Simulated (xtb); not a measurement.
# Geometry relaxation, with input and output: AlNH2F2 (part 1 of 4)

- system: AlNH2F2, SMILES [NH2][Al]([F])[F]
- method: GFN1-xTB (xtb 6.7.1 later snapshot)

The geometry comes from this level: GFN2-xTB.

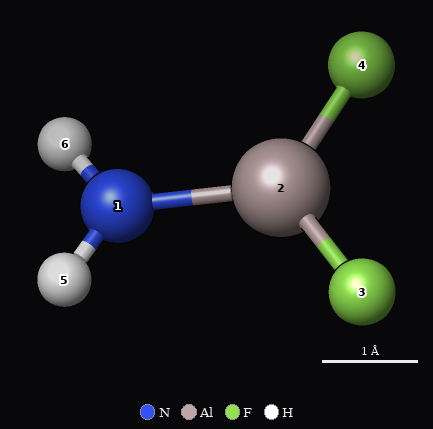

The structure as given in the input (ball-and-stick view, seen at a tilt; atoms are numbered from 1 in the order of the input). Sticks mark near contacts.

Input (start.xyz)
```
6
AlF2H2N
N     -0.37038     0.89536    -0.14875
Al     0.29898    -0.71186     0.11775
F      1.47472    -0.99447     1.23089
F     -0.21798    -2.01896    -0.73399
H     -0.09362     1.72303     0.35355
H     -1.09172     1.10691    -0.81945
```

File .CHRG
```
0
```

File .UHF
```
0
```

Command:
```bash
xtb start.xyz --gfn 1 --ohess vtight > out.txt
```

Output
```
* xtb version 6.7.1
   ID    Z sym.   atoms
    1    7 N      1
    2   13 Al     2
    3    9 F      3, 4
    4    1 H      5, 6

           -------------------------------------------------
          |                Calculation Setup                |
           -------------------------------------------------

          program call               : xtb start.xyz --gfn 1 --ohess vtight
          coordinate file            : start.xyz
          omp threads                :                     1

           -------------------------------------------------
          |                 G F N 1 - x T B                 |
           -------------------------------------------------

      * Hamiltonian:
        H0-scaling (s, p, d)           1.850000    2.250000    2.000000
        zeta-weighting                 0.000000
      * Dispersion:
        s8                             2.400000
        a1                             0.630000
        a2                             5.000000
        s9                             0.000000
      * Repulsion:
        kExp                           1.500000
        rExp                           1.000000
      * Coulomb:
        alpha                          2.000000
        third order                    atomic
        anisotropic                    false
      * Halogen bond correction:
        rad-scale                      1.300000
        damping                        0.440000

          ...................................................
          :                      SETUP                      :
          :.................................................:
          :  # basis functions                  26          :
          :  # atomic orbitals                  25          :
          :  # shells                           13          :
          :  # electrons                        24          :
          :  # halogen bonds                     0          :
          :  max. iterations                   250          :
          :  Hamiltonian                  GFN1-xTB          :
          :  restarted?                      false          :
          :  GBSA solvation                  false          :
          :  PC potential                    false          :
          :  electronic temp.          300.0000000     K    :
          :  accuracy                    1.0000000          :
          :  -> integral cutoff          0.2500000E+02      :
          :  -> integral neglect         0.1000000E-07      :
          :  -> SCF convergence          0.1000000E-05 Eh   :
          :  -> wf. convergence          0.2000000E-04 e    :
          :  Broyden damping             0.4000000          :
          :  net charge                          0          :
          :  unpaired electrons                  0          :
          ...................................................

 iter      E             dE          RMSdq      gap      omega  full diag
   1    -16.0513232 -0.160513E+02  0.615E+00    3.13       0.0  T
   2    -16.0607644 -0.944125E-02  0.391E+00    3.84       1.0  T
   3    -16.0586833  0.208116E-02  0.492E-01    3.40       1.0  T
   4    -16.0612727 -0.258949E-02  0.176E-01    3.73       1.0  T
   5    -16.0614084 -0.135648E-03  0.399E-02    3.69       1.0  T
   6    -16.0614112 -0.277975E-05  0.118E-03    3.69      34.5  T
   7    -16.0614112 -0.178249E-07  0.253E-04    3.69     161.4  T
   8    -16.0614112 -0.477165E-10  0.696E-05    3.69     586.8  T
   9    -16.0614112 -0.408917E-10  0.317E-07    3.69  100000.0  T

   *** convergence criteria satisfied after 9 iterations ***

         #    Occupation            Energy/Eh            Energy/eV
      -------------------------------------------------------------
         1        2.0000           -0.8231458             -22.3989
       ...           ...                  ...                  ...
         6        2.0000           -0.5295188             -14.4089
         7        2.0000           -0.5252039             -14.2915
         8        2.0000           -0.5184975             -14.1090
         9        2.0000           -0.5128415             -13.9551
        10        2.0000           -0.5040813             -13.7168
        11        2.0000           -0.4954842             -13.4828
        12        2.0000           -0.4321495             -11.7594 (HOMO)
        13                         -0.2966831              -8.0732 (LUMO)
        14                         -0.1312920              -3.5726
        15                         -0.1113954              -3.0312
        16                         -0.0540578              -1.4710
        17                         -0.0471879              -1.2840
       ...                                ...                  ...
        25                          0.8890750              24.1930
      -------------------------------------------------------------
                  HL-Gap            0.1354664 Eh            3.6862 eV
             Fermi-level           -0.3644163 Eh           -9.9163 eV

 SCC (total)                   0 d,  0 h,  0 min,  0.004 sec
 SCC setup                      ...        0 min,  0.000 sec (  1.758%)
 Dispersion                     ...        0 min,  0.000 sec (  0.850%)
 classical contributions        ...        0 min,  0.000 sec (  0.180%)
 integral evaluation            ...        0 min,  0.001 sec ( 23.243%)
 iterations                     ...        0 min,  0.001 sec ( 36.366%)
 molecular gradient             ...        0 min,  0.001 sec ( 34.297%)
 printout                       ...        0 min,  0.000 sec (  2.988%)

         :::::::::::::::::::::::::::::::::::::::::::::::::::::
         ::                     SUMMARY                     ::
         :::::::::::::::::::::::::::::::::::::::::::::::::::::
         :: total energy             -15.994984035024 Eh    ::
         :: gradient norm              0.006537967714 Eh/a0 ::
         :: HOMO-LUMO gap              3.686228782574 eV    ::
         ::.................................................::
         :: SCC energy               -16.061411193401 Eh    ::
         :: -> electrostatic           0.064187860179 Eh    ::
         :: repulsion energy           0.067501470459 Eh    ::
         :: dispersion energy         -0.001074312083 Eh    ::
         :: halogen bond corr.         0.000000000000 Eh    ::
         :: add. restraining           0.000000000000 Eh    ::
         :: total charge              -0.000000000000 e     ::
         :::::::::::::::::::::::::::::::::::::::::::::::::::::

      -----------------------------------------------------------
     |                   =====================                   |
     |                        A N C O P T                        |
     |                   =====================                   |
     |               Approximate Normal Coordinate               |
     |                Rational Function Optimizer                |
      -----------------------------------------------------------

          ...................................................
          :                      SETUP                      :
          :.................................................:
          :   optimization level         verytight          :
          :   max. optcycles                   200          :
          :   ANC micro-cycles                  20          :
          :   degrees of freedom                12          :
          :.................................................:
          :   RF solver                   davidson          :
          :   write xtbopt.log                true          :
          :   linear?                        false          :
          :   energy convergence         0.1000000E-06 Eh   :
          :   grad. convergence          0.2000000E-03 Eh/α :
          :   maximum RF displ.          1.0000000          :
          :   Hlow (freq-cutoff)         0.1000000E-01      :
          :   Hmax (freq-cutoff)         5.0000000          :
          :   S6 in model hess.         20.0000000          :
          ...................................................

generating ANC from exact Hessian ...
Using Lindh-Hessian (1995)
 Shifting diagonal of input Hessian by    0.0000000000000000
 Lowest  eigenvalues of input Hessian
    0.000000    0.000000    0.000000    0.000000    0.000000    0.000000
    0.022667    0.025181    0.048144    0.086543    0.103178    0.151760
    0.256194    0.416272    1.090987    1.386780    1.716343    1.787737
 Highest eigenvalues
    0.256194    0.416272    1.090987    1.386780    1.716343    1.787737

........................................................................
.............................. CYCLE    1 ..............................
........................................................................

 iter      E             dE          RMSdq      gap      omega  full diag
   1    -16.0614112 -0.160614E+02  0.102E-07    3.69       0.0  T
   2    -16.0614112  0.710543E-14  0.392E-08    3.69  100000.0  T
   3    -16.0614112  0.000000E+00  0.196E-08    3.69  100000.0  T
     SCC iter.                  ...        0 min,  0.001 sec
     gradient                   ...        0 min,  0.001 sec
 * total energy  :   -15.9949840 Eh     change        0.0000000E+00 Eh
   gradient norm :     0.0065380 Eh/α   predicted     0.0000000E+00 (   0.00%)
   displ. norm   :     0.0201012 α      lambda       -0.9770016E-04
   maximum displ.:     0.0155107 α      in ANC's #7, #5, #8, ...

........................................................................
.............................. CYCLE    2 ..............................
........................................................................

 iter      E             dE          RMSdq      gap      omega  full diag
   1    -16.0623362 -0.160623E+02  0.886E-03    3.72       0.0  T
   2    -16.0623362 -0.457504E-07  0.563E-03    3.72       7.3  T
   3    -16.0623362  0.385452E-08  0.124E-03    3.72      33.0  T
   4    -16.0623362 -0.886302E-08  0.382E-04    3.72     106.9  T
   5    -16.0623362 -0.112014E-09  0.163E-04    3.72     251.1  T
   6    -16.0623362 -0.842455E-10  0.479E-07    3.72   85219.9  T
     SCC iter.                  ...        0 min,  0.001 sec
     gradient                   ...        0 min,  0.001 sec
 * total energy  :   -15.9950628 Eh     change       -0.7875676E-04 Eh
   gradient norm :     0.0044361 Eh/α   predicted    -0.4886968E-04 ( -37.95%)
   displ. norm   :     0.0331631 α      lambda       -0.1034264E-03
   maximum displ.:     0.0259451 α      in ANC's #7, #5, #4, ...

........................................................................
.............................. CYCLE    3 ..............................
........................................................................

 iter      E             dE          RMSdq      gap      omega  full diag
   1    -16.0636636 -0.160637E+02  0.141E-02    3.78       0.0  T
   2    -16.0636637 -0.459525E-07  0.876E-03    3.78       4.7  T
   3    -16.0636637  0.101455E-07  0.189E-03    3.78      21.6  T
   4    -16.0636637 -0.191104E-07  0.549E-04    3.78      74.4  T
   5    -16.0636637 -0.304691E-09  0.399E-05    3.78    1024.0  T
   6    -16.0636637 -0.147899E-10  0.536E-07    3.78   76182.2  T
     SCC iter.                  ...        0 min,  0.001 sec
     gradient                   ...        0 min,  0.001 sec
 * total energy  :   -15.9951190 Eh     change       -0.5617509E-04 Eh
   gradient norm :     0.0013282 Eh/α   predicted    -0.5176885E-04 (  -7.84%)
   displ. norm   :     0.0218960 α      lambda       -0.1347091E-04
   maximum displ.:     0.0194367 α      in ANC's #4, #7, #2, ...

........................................................................
.............................. CYCLE    4 ..............................
........................................................................

 iter      E             dE          RMSdq      gap      omega  full diag
   1    -16.0638840 -0.160639E+02  0.278E-03    3.79       0.0  T
   2    -16.0638840 -0.164175E-07  0.182E-03    3.80      22.5  T
   3    -16.0638840 -0.121391E-08  0.936E-04    3.79      43.6  T
   4    -16.0638840 -0.735454E-09  0.705E-05    3.80     579.3  T
   5    -16.0638840 -0.380211E-10  0.351E-06    3.79   11615.1  T
     SCC iter.                  ...        0 min,  0.001 sec
     gradient                   ...        0 min,  0.001 sec
 * total energy  :   -15.9951440 Eh     change       -0.2506406E-04 Eh
   gradient norm :     0.0019398 Eh/α   predicted    -0.6735187E-05 ( -73.13%)
   displ. norm   :     0.0330563 α      lambda       -0.3586914E-04
   maximum displ.:     0.0313908 α      in ANC's #4, #2, #7, ...

........................................................................
.............................. CYCLE    5 ..............................
........................................................................

 iter      E             dE          RMSdq      gap      omega  full diag
   1    -16.0638888 -0.160639E+02  0.972E-03    3.80       0.0  T
   2    -16.0638890 -0.196310E-06  0.305E-03    3.81      13.4  T
   3    -16.0638890 -0.246681E-07  0.245E-03    3.80      16.6  T
   4    -16.0638890 -0.902483E-08  0.399E-04    3.80     102.4  T
   5    -16.0638890 -0.595364E-10  0.102E-04    3.80     398.8  T
   6    -16.0638890 -0.165876E-10  0.118E-07    3.80  100000.0  T
     SCC iter.                  ...        0 min,  0.001 sec
     gradient                   ...        0 min,  0.001 sec
 * total energy  :   -15.9952183 Eh     change       -0.7424937E-04 Eh
   gradient norm :     0.0033466 Eh/α   predicted    -0.1794265E-04 ( -75.83%)
   displ. norm   :     0.0407313 α      lambda       -0.1119369E-03
   maximum displ.:     0.0385855 α      in ANC's #4, #2, #7, ...

........................................................................
.............................. CYCLE    6 ..............................
........................................................................

 iter      E             dE          RMSdq      gap      omega  full diag
   1    -16.0639298 -0.160639E+02  0.197E-02    3.82       0.0  T
   2    -16.0639308 -0.959019E-06  0.576E-03    3.83       7.1  T
   3    -16.0639309 -0.117492E-06  0.472E-03    3.82       8.7  T
   4    -16.0639309 -0.325297E-07  0.922E-04    3.83      44.3  T
   5    -16.0639309 -0.303515E-09  0.179E-04    3.83     228.1  T
   6    -16.0639309 -0.513936E-10  0.344E-07    3.83  100000.0  T
     SCC iter.                  ...        0 min,  0.001 sec
     gradient                   ...        0 min,  0.001 sec
 * total energy  :   -15.9953573 Eh     change       -0.1390233E-03 Eh
   gradient norm :     0.0052310 Eh/α   predicted    -0.5606293E-04 ( -59.67%)
   displ. norm   :     0.0590252 α      lambda       -0.2429533E-03
   maximum displ.:     0.0562320 α      in ANC's #4, #2, #7, ...

........................................................................
.............................. CYCLE    7 ..............................
........................................................................

 iter      E             dE          RMSdq      gap      omega  full diag
   1    -16.0637446 -0.160637E+02  0.446E-02    3.84       0.0  T
   2    -16.0637492 -0.455451E-05  0.129E-02    3.86       3.2  T
   3    -16.0637498 -0.560643E-06  0.109E-02    3.86       3.7  T
   4    -16.0637499 -0.175383E-06  0.203E-03    3.86      20.1  T
   5    -16.0637499 -0.152133E-08  0.439E-04    3.86      93.1  T
   6    -16.0637499 -0.311239E-09  0.151E-06    3.86   27102.8  T
   7    -16.0637499 -0.355271E-14  0.158E-07    3.86  100000.0  T
     SCC iter.                  ...        0 min,  0.001 sec
     gradient                   ...        0 min,  0.001 sec
 * total energy  :   -15.9956483 Eh     change       -0.2909982E-03 Eh
   gradient norm :     0.0080242 Eh/α   predicted    -0.1218980E-03 ( -58.11%)
   displ. norm   :     0.0789577 α      lambda       -0.4575887E-03
   maximum displ.:     0.0759572 α      in ANC's #4, #2, #7, ...

........................................................................
.............................. CYCLE    8 ..............................
........................................................................

 iter      E             dE          RMSdq      gap      omega  full diag
   1    -16.0631260 -0.160631E+02  0.868E-02    3.88       0.0  T
   2    -16.0631426 -0.166168E-04  0.249E-02    3.92       1.6  T
   3    -16.0631448 -0.222568E-05  0.216E-02    3.90       1.9  T
   4    -16.0631455 -0.696623E-06  0.385E-03    3.91      10.6  T
   5    -16.0631455 -0.569314E-08  0.886E-04    3.91      46.1  T
   6    -16.0631455 -0.129688E-08  0.577E-06    3.91    7072.1  T
   7    -16.0631455 -0.266454E-12  0.292E-07    3.91  100000.0  T
     SCC iter.                  ...        0 min,  0.001 sec
     gradient                   ...        0 min,  0.001 sec
 * total energy  :   -15.9961564 Eh     change       -0.5080744E-03 Eh
   gradient norm :     0.0119580 Eh/α   predicted    -0.2302213E-03 ( -54.69%)
   displ. norm   :     0.0874603 α      lambda       -0.6459391E-03
   maximum displ.:     0.0855493 α      in ANC's #4, #2, #8, ...
```

Timing: the xtb run behind this (6 atoms in its input) took 0.18 s of wall time on one thread of Arm Neoverse V1. The host was shared with other jobs.
